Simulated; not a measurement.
# Scatterers in a linear Pt chain

Aim: how strongly do single defects scatter electrons in this chain?

Main program and level: unnamed code; DFT PBE, plane waves, PAW; relaxation of a chain's period, in the first sound run; inputs show where later runs differ.

### Step 1. The structure

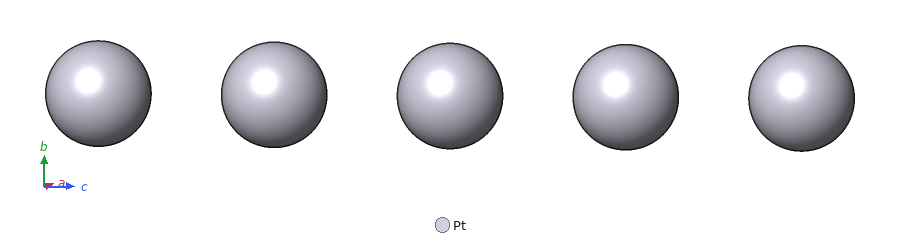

The cell as given, from the side, with the c axis across the page (platinum light grey). 1×1×4 cells are drawn. Some periodic images of atoms are drawn too.

The cell holds 1 atom: 1 Pt. Cell: a = 7.500 Å, b = 7.500 Å, c = 2.530 Å, α = 90.0°, β = 90.0°, γ = 90.0°. Vacuum lies along a and b. The structure's axis is c.

### Step 2. Relaxation of atoms and period

Band widths follow the bond lengths, so the chain is relaxed first. The atoms and the third cell vector are free; the box across stays fixed as vacuum. Moments are seeded so that a magnetic state can form if it lies lower. A Fermi-Dirac smearing is set since the result may be a metal. The pressure printed is a third of the stress's trace over the whole box, vacuum included; only the stress along the axis is relaxed.

Contents of input.yaml:

```yaml
crystal:
  lattice:
    - [7.5, 0.0, 0.0]
    - [0.0, 7.5, 0.0]
    - [0.0, 0.0, 2.5296]
  atoms:
    - { symbol: Pt, position: [0.5, 0.5, 0.0], spin: 0.6 }
magnetization:
  spin_polarized: true
kpoints:
  mp_grid: { grid: [1, 1, 32] }
scf:
  occupations: { method: fermi_dirac, width: 0.05 }
hamiltonian:
  xc: pbe
relax:
  cell: { fix: [a, b, alpha, beta, gamma] }
  max_steps: 60
```

The run is started by

```sh
$ dft run input.yaml --threads 4 --pin off --max-ram 8192MiB --backend cpu --events-out ev --progress --plain --runs-dir out
```

Numbers of over 12 decimals in the logs are rounded to 6 here.

The log of the run:

```text
Engine: dft, aarch64-unknown-linux-gnu
Pseudopotentials: kind: paw
Pseudopotential: Pt, paw, valence charge 18, recommended cutoff 420 eV (normal), Pt.paw
Functional definition: PBE
  parameter kappa = 0.804
  parameter beta = 0.066725
  exchange = pbe_x(kappa = kappa, mu = beta*pi^2/3)
  correlation = pbe_c(beta = beta)
Crystal: 1 atoms, lattice volume = 142.290 Å³
Basis set: ecut = 420 eV, 2777 PW (Γ), exchange–correlation on 108×108×36 points (8 copies of the dense FFT grid, shifted against one another)
Bands: 14, of which v1, the nominal top of the filled ones, is band 9 counted from 1 (8 counted from 0)
Symmetry: 16 space group operations
Space group: P4/mmm (ITA 123), of the structure as read, at distance tolerance 5.2e-5 Å
Magnetic group: BNS 123.339 (UNI 999), of the structure as read, at distance tolerance 5.2e-5 Å
k-points: 17 of 32
Non-local potential: Pt, projectors of the file, l = 0: 3, l = 1: 2, l = 2: 2, l = 3: 1
PAW form: soft (Blöchl's): semilocal exchange-correlation on the pseudo side does not see the compensation charge
PAW one-centre angular grid: Pt, 590 points (default); XC on 64 Gauss nodes
Initial density: superposition of atomic densities (neutral atoms: chi_scale 0, normalization atom)
Starting moments: Σ|m| = 0.6 μB on 1 of 1 site
Initial wavefunctions: pseudopotential atomic-orbital guess
Functional: x = pbe(κ = 0.804, μ = 0.219515), c = pbe(β = 0.066725)
iter 1 solved again at ethr=2.84e-3 eV; its pass at ethr=3.10e-3 eV (dr2=5.10e-1 eV) is discarded
SCF iter   1: F=—  HF=-12520.005916 eV  |F-HF|=—  |Δ(HF+E_count)|=         —  Δρ=1.17e-2 (↑1.13e-2 ↓1.17e-2)  dr2=5.11e-1  dr2_m=6.74e-3  M=0.564 μB ∫|m|=0.564 μB  β_m=0.30  ethr=2.84e-3  ⟨swp⟩=1.0  Hψ=3062  notcnv=0
Mixer restart at iter 1: flushing history
preconditioner: auto → LDOS  [metal: Δε(μ)=0.104 eV  Ē_g=7.377 eV  σ=0.050 eV  W_gap=0.46  n_scr=20 (ndim 8)  ℏωp=9.8 eV  f_vac=0.709  D(μ)=3.51/eV (n_scr^D=20)]
spin=Collinear: LDOS preconditioning applied to the charge; magnetization (m = ρ↑ − ρ↓) channel mixes plain (no charge-response kernel on spin).
SCF iter   2: F=—  HF=-12520.052017 eV  |F-HF|=—  |Δ(HF+E_count)|=   4.61e-2  Δρ=7.44e-3 (↑6.92e-3 ↓7.44e-3)  dr2=1.62e-1  dr2_m=4.71e-3  M=0.541 μB ∫|m|=0.542 μB  β_m=0.50  ethr=2.84e-3  ⟨swp⟩=2.1  Hψ=628  notcnv=0
SCF iter   3: F=—  HF=-12520.189926 eV  |F-HF|=—  |Δ(HF+E_count)|=         —  Δρ=5.05e-3 (↑4.55e-3 ↓5.05e-3)  dr2=8.17e-3  dr2_m=2.39e-2  M=0.285 μB ∫|m|=0.285 μB  β_m=0.50  ethr=9.01e-4  ⟨swp⟩=2.2  Hψ=970  notcnv=0
Mixer restart at iter 3: flushing history
SCF iter   4: F=—  HF=-12520.203514 eV  |F-HF|=—  |Δ(HF+E_count)|=   1.36e-2  Δρ=3.54e-3 (↑3.54e-3 ↓3.32e-3)  dr2=2.19e-3  dr2_m=1.35e-2  M=0.219 μB ∫|m|=0.219 μB  β_m=0.70  ethr=4.54e-5  ⟨swp⟩=2.8  Hψ=936  notcnv=0  defer=7
SCF iter   5: F=—  HF=-12520.213314 eV  |F-HF|=—  |Δ(HF+E_count)|=   9.80e-3  Δρ=1.09e-3 (↑6.78e-4 ↓1.09e-3)  dr2=6.82e-4  dr2_m=8.23e-4  M=0.088 μB ∫|m|=0.088 μB  β_m=0.75  ethr=1.22e-5  ⟨swp⟩=2.0  Hψ=943  notcnv=0  defer=8
SCF iter   6: F=—  HF=-12520.213350 eV  |F-HF|=—  |Δ(HF+E_count)|=   3.67e-5  Δρ=5.56e-4 (↑3.57e-4 ↓5.56e-4)  dr2=3.39e-5  dr2_m=2.53e-4  M=0.048 μB ∫|m|=0.048 μB  β_m=0.88  ethr=3.79e-6  ⟨swp⟩=2.1  Hψ=830  notcnv=0  defer=10
SCF iter   7: F=—  HF=-12520.213654 eV  |F-HF|=—  |Δ(HF+E_count)|=   3.04e-4  Δρ=1.55e-4 (↑1.05e-4 ↓1.55e-4)  dr2=1.95e-5  dr2_m=1.59e-5  M=0.012 μB ∫|m|=0.012 μB  β_m=0.87  ethr=1.89e-7  ⟨swp⟩=2.0  Hψ=865  notcnv=0  defer=10
SCF iter   8: F=—  HF=-12520.213621 eV  |F-HF|=—  |Δ(HF+E_count)|=   3.32e-5  Δρ=3.61e-5 (↑2.57e-5 ↓3.61e-5)  dr2=1.06e-6  dr2_m=8.58e-7  M=0.003 μB ∫|m|=0.003 μB  β_m=0.94  ethr=1.08e-7  ⟨swp⟩=2.0  Hψ=695  notcnv=0  defer=10
SCF iter   9: F=—  HF=-12520.213625 eV  |F-HF|=—  |Δ(HF+E_count)|=   4.54e-6  Δρ=1.50e-5 (↑7.51e-6 ↓1.50e-5)  dr2=1.43e-7  dr2_m=9.75e-8  M=0.001 μB ∫|m|=0.001 μB  β_m=0.91  ethr=5.86e-9  ⟨swp⟩=2.0  Hψ=752  notcnv=0  defer=10
SCF iter  10: F=—  HF=-12520.213626 eV  |F-HF|=—  |Δ(HF+E_count)|=   1.77e-7  Δρ=3.03e-6 (↑3.03e-6 ↓2.19e-6)  dr2=3.77e-9  dr2_m=6.88e-9  M=0.000 μB ∫|m|=0.000 μB  β_m=0.96  ethr=7.96e-10  ⟨swp⟩=2.1  Hψ=748  notcnv=0  defer=10
SCF iter  11: F=—  HF=-12520.213626 eV  |F-HF|=—  |Δ(HF+E_count)|=   1.20e-8  Δρ=3.99e-7 (↑3.99e-7 ↓3.68e-7)  dr2=2.04e-10  dr2_m=1.71e-10  M=0.000 μB ∫|m|=0.000 μB  β_m=0.98  ethr=2.10e-11  ⟨swp⟩=2.0  Hψ=788  notcnv=0  defer=10
SCF iter  12: F=-12520.213626 eV  HF=-12520.213626 eV  |F-HF|=1.82e-12  |Δ(HF+E_count)|=  2.20e-10  Δρ=9.66e-8 (↑5.91e-8 ↓9.66e-8)  dr2=7.44e-12  dr2_m=4.02e-12  M=-0.000 μB ∫|m|=0.000 μB  ethr=1.13e-12  ⟨swp⟩=1.0  Hψ=1378  notcnv=0
WARN: the starting moments were not kept: the SCF closed with an absolute magnetisation of 2.9e-6 μB, where they sum to 0.6 μB in size (1 site). That is at most 0.1 of that sum. Measured as dr2_m measures the in/out step, that magnetisation stands 3.3e-12 eV from none, at or under the dr2_threshold of 1.0e-7 eV: it is no larger than a step whose dr2_m would equal this threshold. The system may hold no moment; this SC [...]
SCF 1 converged in 12 iterations: F = -12520.213626 eV  dr2 = 7.44e-12
  greatest PAW one-centre occupation: 1.000 electrons in one spin orbital (limit 2), on the Pt atom at site 0 (counted from 0), in its partial waves of l = 0
relax step   1: F+E_penalty+E_count = -12520.21362560 eV  Δ(F+E_penalty+E_count) = +0.000e0 eV  max|allowed force component| = 0.000e0 eV/Å  Δτ_max = 0.0000 Å  P = -1.938 GPa  Ω = 142.290 Å³  fix = [a, b, alpha, beta, gamma]  reactions: a -0.103, b -0.103 GPa  (12 SCF iters, dr2 threshold 1.00e-7 eV, accepted)
Crystal: 1 atoms, lattice volume = 135.353 Å³
Basis set: ecut = 420 eV, 2625 PW (Γ), exchange–correlation on 108×108×36 points (8 copies of the dense FFT grid, shifted against one another)
Initial density: handed on by an earlier stage of this run
Starting moments: Σ|m| = 0.6 μB on 1 of 1 site; this step starts from the density that it was given
Initial wavefunctions: those handed on with the density
iter 1 solved again at ethr=2.70e-5 eV; its pass at ethr=3.10e-3 eV (dr2=4.86e-3 eV) is discarded
SCF iter   1: F=—  HF=-12520.399094 eV  |F-HF|=—  |Δ(HF+E_count)|=         —  Δρ=1.53e-3 (↑1.53e-3 ↓1.12e-3)  dr2=4.72e-3  dr2_m=1.10e-4  M=0.021 μB ∫|m|=0.021 μB  β_m=0.65  ethr=2.70e-5  ⟨swp⟩=1.6  Hψ=3393  notcnv=0
preconditioner: auto → LDOS  [metal: Δε(μ)=0.053 eV  Ē_g=7.984 eV  σ=0.050 eV  W_gap=0.24  n_scr=8 (ndim 8)  ℏωp=10.1 eV  f_vac=0.710  D(μ)=1.68/eV (n_scr^D=8)]
[...]
iter 6 did not close the SCF: its close was put off for a magnetic moment that had not settled (scf_convergence_deferred on its scf_iter line)
SCF iter   6: F=-12520.409228 eV  HF=-12520.409228 eV  |F-HF|=6.71e-9  |Δ(HF+E_count)|=   4.08e-8  Δρ=1.72e-6 (↑1.72e-6 ↓1.29e-6)  dr2=1.00e-9  dr2_m=2.29e-9  M=0.000 μB ∫|m|=0.000 μB  β_m=0.90  ethr=5.56e-10  ⟨swp⟩=2.1  Hψ=1579  notcnv=0
iter 7 did not close the SCF: its close was put off for a magnetic moment that had not settled (scf_convergence_deferred on its scf_iter line)
SCF iter   7: F=-12520.409228 eV  HF=-12520.409228 eV  |F-HF|=3.46e-11  |Δ(HF+E_count)|=   8.11e-9  Δρ=1.98e-7 (↑1.68e-7 ↓1.98e-7)  dr2=2.00e-11  dr2_m=2.86e-11  M=0.000 μB ∫|m|=0.000 μB  β_m=0.95  ethr=5.58e-12  ⟨swp⟩=1.0  Hψ=1411  notcnv=0
SCF iter   8: F=-12520.409228 eV  HF=-12520.409228 eV  |F-HF|=5.46e-12  |Δ(HF+E_count)|=  4.73e-11  Δρ=3.96e-8 (↑3.96e-8 ↓1.89e-8)  dr2=1.30e-12  dr2_m=6.59e-13  M=0.000 μB ∫|m|=0.000 μB  ethr=1.00e-12  ⟨swp⟩=1.0  Hψ=1108  notcnv=0
the starting moments were not kept: the SCF closed with an absolute magnetisation of 1.3e-6 μB, where they sum to 0.6 μB in size (1 site). That is at most 0.1 of that sum. Measured as dr2_m measures the in/out step, that magnetisation stands 7.5e-13 eV from none, at or under the dr2_threshold of 1.0e-7 eV: it is no larger than a step whose dr2_m would equal this threshold.
SCF 3 converged in 8 iterations: F = -12520.409228 eV  dr2 = 1.30e-12
relax step   3: F+E_penalty+E_count = -12520.40922775 eV  Δ(F+E_penalty+E_count) = -1.225e-2 eV  max|allowed force component| = 0.000e0 eV/Å  Δτ_max = 0.0000 Å  P = +0.614 GPa  Ω = 130.138 Å³  energy of the carried Pulay correction = +1.420e-3 eV  fix = [a, b, alpha, beta, gamma]  reactions: a -0.103, b -0.103 GPa  (8 SCF iters, dr2 threshold 1.00e-7 eV, accepted)
[...]
relax step   4: F+E_penalty+E_count = -12520.42194182 eV  Δ(F+E_penalty+E_count) = -1.271e-2 eV  max|allowed force component| = 0.000e0 eV/Å  Δτ_max = 0.0000 Å  P = -0.081 GPa  Ω = 132.273 Å³  energy of the carried Pulay correction = +1.169e-3 eV  fix = [a, b, alpha, beta, gamma]  reactions: a -0.104, b -0.104 GPa  (7 SCF iters, dr2 threshold 1.00e-7 eV, accepted)
Basis set: ecut = 420 eV, 2583 PW (Γ), exchange–correlation on 108×108×32 points (8 copies of the dense FFT grid, shifted against one another)
Initial wavefunctions: pseudopotential atomic-orbital guess (no wavefunctions were taken with the density)
iter 1 solved again at ethr=3.65e-7 eV; its pass at ethr=3.10e-3 eV (dr2=6.57e-5 eV) is discarded
SCF iter   1: F=—  HF=-12520.420653 eV  |F-HF|=—  |Δ(HF+E_count)|=         —  Δρ=7.94e-5 (↑7.94e-5 ↓7.94e-5)  dr2=6.37e-6  dr2_m=1.66e-11  M=-0.000 μB ∫|m|=0.000 μB  β_m=0.65  ethr=3.65e-7  ⟨swp⟩=3.2  Hψ=3826  notcnv=0
preconditioner: auto → LDOS  [metal: Δε(μ)=0.084 eV  Ē_g=8.251 eV  σ=0.050 eV  W_gap=0.37  n_scr=8 (ndim 8)  ℏωp=10.2 eV  f_vac=0.711  D(μ)=1.55/eV (n_scr^D=8)]
spin=Collinear: LDOS preconditioning applied to the charge; magnetization (m = ρ↑ − ρ↓) channel mixes plain (no charge-response kernel on spin).
SCF iter   2: F=—  HF=-12520.420658 eV  |F-HF|=—  |Δ(HF+E_count)|=   5.02e-6  Δρ=2.55e-5 (↑2.55e-5 ↓2.55e-5)  dr2=4.89e-7  dr2_m=3.78e-12  M=-0.000 μB ∫|m|=0.000 μB  β_m=0.57  ethr=3.54e-8  ⟨swp⟩=2.2  Hψ=775  notcnv=0
SCF iter   3: F=—  HF=-12520.420659 eV  |F-HF|=—  |Δ(HF+E_count)|=   6.06e-7  Δρ=6.44e-6 (↑6.44e-6 ↓6.43e-6)  dr2=4.00e-8  dr2_m=8.86e-13  M=-0.000 μB ∫|m|=0.000 μB  β_m=0.73  ethr=2.72e-9  ⟨swp⟩=2.3  Hψ=690  notcnv=0
SCF iter   4: F=—  HF=-12520.420659 eV  |F-HF|=—  |Δ(HF+E_count)|=   1.24e-7  Δρ=9.43e-7 (↑9.42e-7 ↓9.43e-7)  dr2=2.40e-9  dr2_m=1.07e-13  M=-0.000 μB ∫|m|=0.000 μB  β_m=0.69  ethr=2.22e-10  ⟨swp⟩=2.1  Hψ=660  notcnv=0
SCF iter   5: F=—  HF=-12520.420659 eV  |F-HF|=—  |Δ(HF+E_count)|=   5.64e-9  Δρ=2.45e-7 (↑2.38e-7 ↓2.45e-7)  dr2=1.65e-10  dr2_m=3.50e-14  M=-0.000 μB ∫|m|=0.000 μB  β_m=0.67  ethr=1.33e-11  ⟨swp⟩=2.6  Hψ=794  notcnv=0
SCF iter   6: F=—  HF=-12520.420659 eV  |F-HF|=—  |Δ(HF+E_count)|=   4.86e-8  Δρ=3.34e-8 (↑3.20e-8 ↓3.34e-8)  dr2=1.19e-12  dr2_m=6.02e-15  M=-0.000 μB ∫|m|=0.000 μB  β_m=0.72  ethr=1.00e-12  ⟨swp⟩=2.3  Hψ=752  notcnv=0
SCF iter   7: F=-12520.420659 eV  HF=-12520.420659 eV  |F-HF|=1.82e-12  |Δ(HF+E_count)|=  1.82e-12  Δρ=7.46e-9 (↑7.46e-9 ↓6.78e-9)  dr2=1.30e-13  dr2_m=5.31e-16  M=-0.000 μB ∫|m|=0.000 μB  ethr=1.00e-12  ⟨swp⟩=3.8  Hψ=1808  notcnv=0
the starting moments were not kept: the SCF closed with an absolute magnetisation of 3.7e-8 μB, where they sum to 0.6 μB in size (1 site). That is at most 0.1 of that sum. Measured as dr2_m measures the in/out step, that magnetisation stands 6.4e-16 eV from none, at or under the dr2_threshold of 1.0e-11 eV: it is no larger than a step whose dr2_m would equal this threshold.
SCF 5 converged in 7 iterations: F = -12520.420659 eV  dr2 = 1.30e-13
relax step   5: F+E_penalty+E_count = -12520.42065865 eV  Δ(F+E_penalty+E_count) = +1.283e-3 eV  max|allowed force component| = 0.000e0 eV/Å  Δτ_max = 0.0000 Å  P = -0.081 GPa  Ω = 132.273 Å³  fix = [a, b, alpha, beta, gamma]  reactions: a -0.102, b -0.102 GPa  stress off target by 3.75e-2 GPa on what of the cell is left free  SCF on the basis re-selected at this cell (its energy is not comparable with the rows above)  (7 SCF iters)
basis re-selected at this cell: Δ(F+E_penalty+E_count) = +1.283e-3 eV, ΔP = +0.001 GPa vs the last step (what re-selecting the basis moved, of the pressure what is left beyond the Pulay correction that the steps carried, after the strain that the cell walked since its last selection, with what the two solves' SCF thresholds leave and, on support functions, any second-order correction that the steps lacked; it is no measure of the basis error at this ecutwfc). The dense FFT grid was sized anew with the basis: this SCF ran on 54×54×16 points, the steps before it on 54×54×18, so part of this shift can come from that change (see relax.cell in the input reference). [rest of the remark cut]
SCF converged after 7 iterations
Magnetization: -0.0000 μB (9.0000 up, 9.0000 down)
Absolute magnetization: 0.0000 μB (∫|ρ↑−ρ↓|, with the PAW one-centre terms)
Spin contamination: 0.0000 ħ² per cell (⟨S²⟩ above its minimum at these occupations)
Per-site moments (μB) at R_I (Å): [(-2.701743260062344e-8, 0.970000)]
Free energy (F): -12520.420659 eV
Harris-Foulkes:  -12520.420659 eV  (|F-HF|=1.82e-12)
Internal energy: -12520.408357 eV  (E = F + TS)
E sigma→0 (E₀):  -12520.414508 eV
Entropy (-TS):   -0.012301 eV (-12.301 meV/atom)
Fermi energy:    -2.799117 eV
--- Per-component energies (eV) ---
  E_band       = -575.901414
  E_kinetic    = 636.562105
  E_local      = -5406.788342  (includes V_loc(G=0)·N_el)
  E_nonlocal   = 201.842073
  E_hartree    = 2291.274949
  E_xc         = -259.005856
  E_vxc        = -298.766165  (∫ρ·V_xc dr)
  E_paw        = -9455.307257  (= ΣΔE_a)
  E_vpaw       = -291.301165  (= ΣTr[D̂ρ^β])
  E_aug_tail   = 0.000199  (compensation charges beyond the density's cutoff)
  E_ewald      = -528.986228
  E_smearing   = -0.012301  (= −TS)
  E_closure    = 0.000000  (closes the sum)
  Σ components = -12520.420659   (vs F -12520.420659, Δ=0.00e0)
--- Forces (eV/Å), atoms counted from 1 ---
  atom   1  Pt     0.00000000     0.00000000     0.00000000
  max |Σ_I F_I| component: 2.02e-28 eV/Å
--- Stress (GPa, compression-positive) ---
       -0.102381       0.000000       0.000000
        0.000000      -0.102381       0.000000
        0.000000       0.000000      -0.037548
  P = ⅓ Tr σ = -0.0808 GPa (-0.808 kbar)
--- Relaxed structure (4 steps of the walk, 4 accepted, 1 SCFs on fresh bases) ---
  F+E_penalty+E_count = -12520.42065865 eV   max|allowed force component| = 0.000e0 eV/Å   (the final SCF, on the basis selected at the relaxed cell)
  cell:  # Å, volume = 132.2728 Å³
    - [7.5, 0.0, 0.0]
    - [0.0, 7.5, 0.0]
    - [0.0, 0.0, 2.351516]
  atoms:
    - { symbol: Pt, position: [0.5, 0.5, 0.0] }
```

Run time: 7.1 s. Hardware: 4 threads of Arm Neoverse V1, shared host; peak memory 0.4 GiB.

Relaxation path:

```csv
step,energy less that of the first step (eV),largest force component (eV/Å),pressure (GPa),volume (Å³)
1,0.0000,0.0000,-1.94,142.29
2,-0.1833,0.0000,-0.87,135.35
3,-0.1956,0.0000,0.61,130.14
4,-0.2083,0.0000,-0.08,132.27
5*,-0.2070,0.0000,-0.08,132.27
```

Relaxation steps marked * repeat the geometry before them on a plane-wave basis chosen anew for their cell, so energy and pressure can jump there.

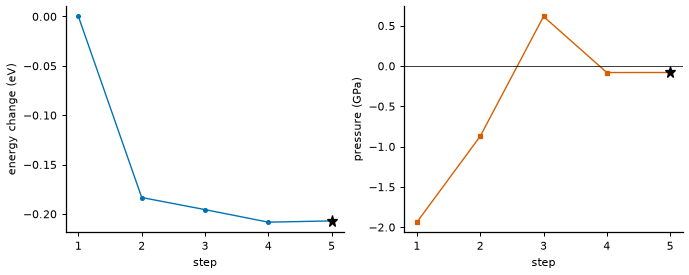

Energy and pressure along the relaxation. Stars mark steps on a basis chosen anew.

| cell as run | before | after | change |
| --- | --- | --- | --- |
| c (Å) | 2.530 | 2.352 | -7.0 % |

The relaxed structure:

```cif
data_structure
_symmetry_space_group_name_H-M 'P 1'
_symmetry_Int_Tables_number 1
_cell_length_a 7.5000
_cell_length_b 7.5000
_cell_length_c 2.3515
_cell_angle_alpha 90.000
_cell_angle_beta 90.000
_cell_angle_gamma 90.000
_cell_volume 132.27
loop_
_atom_site_label
_atom_site_type_symbol
_atom_site_fract_x
_atom_site_fract_y
_atom_site_fract_z
_atom_site_occupancy
Pt1 Pt 0.50000 0.50000 0.00000 1
```

Numbers from this step:

| Item | Value |
| --- | --- |
| energy at zero smearing | -12520.4145 eV |
| cell length along the wire | 2.352 Å |

The cell's length comes to 2.352 Å with no moment.

[end of part 1 of 4]

[Logs are printed without paths, hosts, clocks, repeated set-up lines and the standing remarks that a program may print on its own settings, such as how far it seeks lower states.]

[Hosts, paths, dates, database ids (printed as entryN), source tags and the programs' standing remarks are cut or masked in the printed files.]
